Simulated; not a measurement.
# Cs on the Al(111) surface

Cs atoms on one face of an Al(111) slab of four planes, one for every nine atoms of the outermost plane. The atoms were relaxed with PBE. Deeper planes are drawn paler.

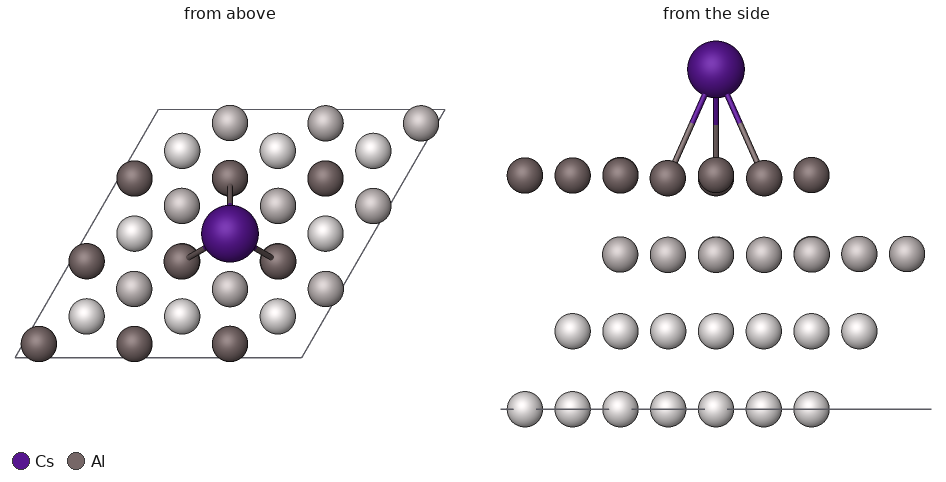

Each Cs sits in a hollow between three atoms, 3.20 Å above the outermost plane of Al, with Cs–Al distances of 3.66 Å. No atom of the second plane lies below it, which makes it the fcc hollow. Whether another site would be lower in energy isn't told by this run.

Run time: 2.1 min on 2 threads of Arm Neoverse V1, shared host (relaxation of atoms, PBE, CsAl36, 37 atoms, k-mesh 4×4×1, cutoff 420 eV).
